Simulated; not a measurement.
```xyz
4
charge 1, multiplicity 1
F    -1.7477   -0.0175    0.3845
Sn    0.0428    0.1304   -0.0866
Cl    1.2068   -1.5884    0.6855
H     0.4981    1.4755   -0.9834
```

Work out the structure from the coordinates.

It has 4 atoms: 1 chlorine, 1 fluorine, 1 hydrogen and 1 tin (ClFHSn(+)). SMILES: `[F][SnH+][Cl]`. This geometry has Cs symmetry. All atoms lie on one plane. Coordination: 1 Sn trigonal planar.

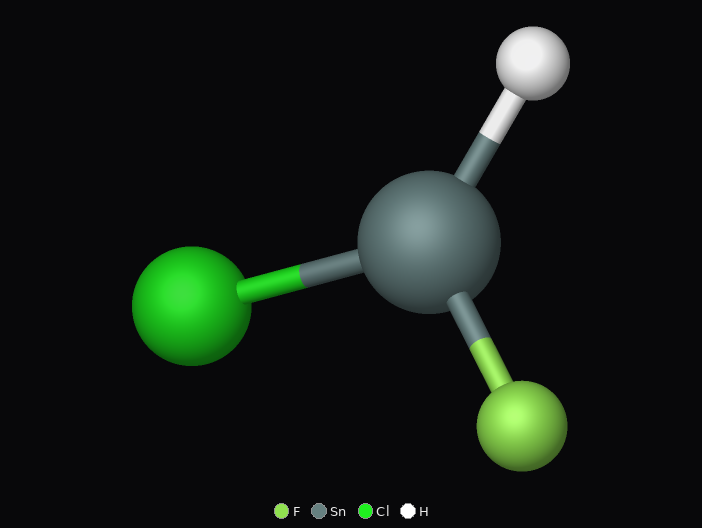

The picture comes from a calculation with the program.

Timing: the CCSD(T)/def2-TZVPP run behind this (4 atoms in its input) took 10 s of wall time on 2 threads of AMD EPYC 7R43. The host was shared with other jobs. The program was a development build.
